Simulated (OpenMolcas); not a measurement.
**One shape, several levels: C2H6S2 (dimethyl disulfide)**

We compute a comparison of 4 runs (BP86/def2-SVP, BP86/def2-SVPD, BP86/def2-TZVP, BP86/def2-TZVPD) of C2H6S2 (dimethyl disulfide). 

Program for the calculation: OpenMolcas 26.06.

### 1 The structure to begin with

C2H6S2 has 10 atoms, charge 0, and is taken as a singlet. As SMILES, `CSSC`. Geometry: relaxed at PBE0-D4/def2-TZVP. This is one conformer, not always the lowest.

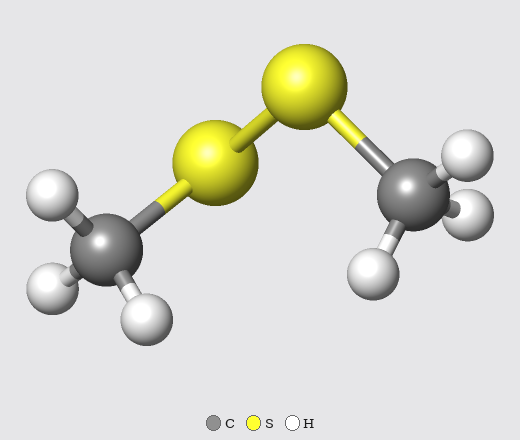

Viewed from a chosen angle; carbon grey, sulfur yellow, hydrogen white.

### 2 Energy and gradient at BP86/def2-SVP (run 1)

File input.xyz:

```xyz
10

C     -1.051300     1.501800    -0.317200
S      0.740400     1.356700    -0.153900
S      0.967800    -0.119700     1.216900
C      0.915200    -1.624600     0.221900
H     -1.485400     0.595200    -0.738400
H     -1.506100     1.726500     0.646700
H     -1.228700     2.332500    -1.004300
H      1.095800    -2.452600     0.911400
H     -0.061400    -1.758100    -0.243200
H      1.696600    -1.608900    -0.536800
```

File job.inp:

```
* C2H6S2 Kohn-Sham DFT
>>> EXPORT MOLCAS_PRINT=2

&gateway
  baslib=$CurrDir
  coord=input.xyz
  basis=def2-SVP
  group=NoSym

&seward

&scf
  ksdft=2
  1.0 GGA_X_B88
  1.0 GGA_C_P86
  prorbitals=0

&alaska
```

The basis set def2-SVP is read from a file made from the Basis Set Exchange's data (not shown).

Command:

```console
export MOLCAS_MEM=1860
pymolcas job.inp > job.log
```

Standard output:

```text
--- Start Module: gateway ---
[...]
--- Stop Module: gateway /rc=_RC_ALL_IS_WELL_ ---
[...]
      Basis functions           94
[...]
--- Start Module: scf ---
[...]
       Convergence after  12 Iterations
[...]
::    Total KS-DFT energy                            -875.9768250790
[...]
      Total spin, S                                     0.0000000000
[...]
      Total electronic charge=   50.000000
      Total            charge=   -0.000000
[...]
      Dipole Moment (debye):
      Origin of the operator (angstrom)=    0.5477    0.3926    0.3391
                   X= -1.4192E+00               Y= -1.0465E+00               Z= -8.9133E-01           Total=  1.9758E+00
      Quadrupole Moment (debye*angstrom):
[...]
--- Stop Module: scf /rc=_RC_ALL_IS_WELL_ ---
[...]
--- Start Module: alaska ---
[...]
 *              Molecular gradients               *
 **************************************************
  Irreducible representation: a
 ------------------------------------------------------------------------------------------
                              X                       Y                       Z
 ------------------------------------------------------------------------------------------
  C1               -3.31071302019481E-04    2.44453160656022E-05   -2.14514261133170E-04
  S2               -1.07907518555201E-02   -1.26676717646070E-02    1.08224292412746E-02
  S3               -2.97550390823798E-03    2.49524739445484E-03   -1.94911150539880E-02
  C4               -9.20053462196146E-05   -3.41593898373738E-04   -3.33210310294874E-05
  H5                5.81173532147838E-03    9.48978734425499E-03    4.85779402154973E-03
  H6                5.98248970061066E-03   -2.69714184286274E-03   -1.03561166811028E-02
  H7                2.30671247490144E-03   -8.68008198572090E-03    7.21223273220595E-03
  H8               -1.86321622593277E-03    9.01743040992820E-03   -6.93639406199464E-03
[...]
--- Stop Module: alaska /rc=_RC_ALL_IS_WELL_ ---
[...]
```

Wall time 15 s (1 thread of Arm Neoverse V2, shared host); peak memory 0.52 GiB.

### 3 Energy and forces at BP86/def2-SVPD (run 2)

input.xyz is that of step 2.

File job.inp:

```
* C2H6S2 Kohn-Sham DFT

&GATEWAY
 BasLib=$CurrDir
 Coord=input.xyz
 Basis=def2-SVPD
 Group=NoSym

&SEWARD

&SCF
 KSDFT=2
 1.0 GGA_X_B88
 1.0 GGA_C_P86
 PrOrbitals=0

&ALASKA
```

The basis set def2-SVPD is read from a file made from the Basis Set Exchange's data (not shown).

Command:

```console
export MOLCAS_MEM=1860
pymolcas job.inp > job.log
```

Standard output:

```text
--- Start Module: gateway ---
[...]
--- Stop Module: gateway /rc=_RC_ALL_IS_WELL_ ---
[...]
      Basis functions          142
[...]
--- Start Module: scf ---
[...]
       Convergence after  13 Iterations
[...]
::    Total KS-DFT energy                            -875.9939963899
[...]
      Total spin, S                                     0.0000000000
[...]
      Total electronic charge=   50.000000
      Total            charge=   -0.000000
[...]
      Dipole Moment (debye):
      Origin of the operator (angstrom)=    0.5477    0.3926    0.3391
                   X= -1.5030E+00               Y= -1.1083E+00               Z= -9.4396E-01           Total=  2.0924E+00
      Quadrupole Moment (debye*angstrom):
[...]
--- Stop Module: scf /rc=_RC_ALL_IS_WELL_ ---
[...]
--- Start Module: alaska ---
[...]
 *              Molecular gradients               *
 **************************************************
  Irreducible representation: a
 ------------------------------------------------------------------------------------------
                              X                       Y                       Z
 ------------------------------------------------------------------------------------------
  C1                6.88580998039257E-04   -1.75779441784485E-05    1.28991949586599E-04
  S2               -1.02461283070578E-02   -1.34398794766462E-02    1.14044579422288E-02
  S3               -3.16862312454269E-03    3.52345715564173E-03   -1.98553621715405E-02
  C4                1.30173237285036E-04    6.18547050424745E-04    4.04847927193197E-04
  H5                4.98383088026655E-03    8.61440721842044E-03    4.42970464407777E-03
  H6                5.29244471765056E-03   -2.46904470587817E-03   -9.43078279983123E-03
  H7                2.29158936260254E-03   -7.90006192040238E-03    6.53974724300932E-03
  H8               -1.70638379875299E-03    8.34401300287801E-03   -6.17622261196793E-03
[...]
--- Stop Module: alaska /rc=_RC_ALL_IS_WELL_ ---
[...]
```

It took 48 s on 1 thread of Arm Neoverse V2, shared host; peak memory 1.1 GiB.

Run 3 isn't shown in full; the table further down has it.

### 4 Energy and gradient at BP86/def2-TZVPD (RICD fitting) (run 4)

input.xyz is that of step 3.

File job.input:

```
&GATEWAY
  BasLib
  $CurrDir
  Coord
  input.xyz
  Basis
  def2-TZVPD
  Group
  NoSym
  RICD

&SEWARD

&SCF
  KSDFT
  2
  1.0 GGA_X_B88
  1.0 GGA_C_P86
  PrOrbitals
  0

&ALASKA
```

The basis set def2-TZVPD is read from a file made from the Basis Set Exchange's data (not shown).

Command:

```console
export MOLCAS_MEM=1860
pymolcas job.input > job.log
```

Standard output:

```text
--- Start Module: gateway ---
[...]
--- Stop Module: gateway /rc=_RC_ALL_IS_WELL_ ---
[...]
      Basis functions          220
[...]
--- Start Module: scf ---
[...]
       Convergence after  12 Iterations
[...]
::    Total KS-DFT energy                            -876.3557879286
[...]
      Total spin, S                                     0.0000000000
[...]
      Total electronic charge=   50.000000
      Total            charge=   -0.000000
[...]
      Dipole Moment (debye):
      Origin of the operator (angstrom)=    0.5477    0.3926    0.3391
                   X= -1.4442E+00               Y= -1.0650E+00               Z= -9.0694E-01           Total=  2.0105E+00
      Quadrupole Moment (debye*angstrom):
[...]
--- Stop Module: scf /rc=_RC_ALL_IS_WELL_ ---
[...]
--- Start Module: alaska ---
[...]
 *              Molecular gradients               *
 **************************************************
  Irreducible representation: a
 ------------------------------------------------------------------------------------------
                              X                       Y                       Z
 ------------------------------------------------------------------------------------------
  C1                3.29941327328598E-03   -6.13827348475482E-04    6.09251164350511E-04
  S2               -7.06314531350571E-03   -5.90582708472809E-03    3.90705323469653E-03
  S3               -2.19436975602161E-03   -9.40092472016651E-04   -9.73955480135658E-03
  C4                6.92953086387504E-05    3.09959662534975E-03    1.52218905968793E-03
  H5                2.40061145394455E-03    3.86596510583903E-03    2.19192325870310E-03
  H6                2.45488378069902E-03   -1.25120228625186E-03   -4.38614499889578E-03
  H7                1.20009830131651E-03   -3.97074468160152E-03    3.28319879935624E-03
  H8               -8.64026305863796E-04    4.22626388465552E-03   -3.07176999488057E-03
[...]
--- Stop Module: alaska /rc=_RC_ALL_IS_WELL_ ---
[...]
```

Wall time 40 s (1 thread of Arm Neoverse V2, shared host); peak memory 0.48 GiB.

### 5 Overview of the runs

| run | level | integral approximation | energy (Eh) | dipole moment (D) | HOMO energy (eV) | LUMO energy (eV) | wall time |
| --- | --- | --- | --- | --- | --- | --- | --- |
| 1 | BP86/def2-SVP | none | -875.976825 | 1.98 | -5.48 | -0.89 | 15 s |
| 2 | BP86/def2-SVPD | none | -875.993996 | 2.09 | -5.68 | -1.33 | 48 s |
| 3 | BP86/def2-TZVP (RICD fitting) | RICD | -876.354196 | 2.00 | -5.61 | -1.19 | 23 s |
| 4 | BP86/def2-TZVPD (RICD fitting) | RICD | -876.355788 | 2.01 | -5.66 | -1.31 | 40 s |

### 6 Outcome

```
                       quantity          value
            run 4: total energy  -876.35579 Eh
           run 4: dipole moment         2.01 D
             run 4: HOMO energy       -5.66 eV
             run 4: LUMO energy       -1.31 eV
           run 4: HOMO–LUMO gap        4.34 eV
run 4: largest force on an atom     0.516 eV/Å
```

**Reading.** The dipole moment (its size) runs from 1.98 D (BP86/def2-SVP) to 2.09 D (BP86/def2-SVPD). The HOMO–LUMO gap runs from 4.34 eV (BP86/def2-TZVPD) to 4.58 eV (BP86/def2-SVP). All runs together took 2.1 min, the longest 48 s.
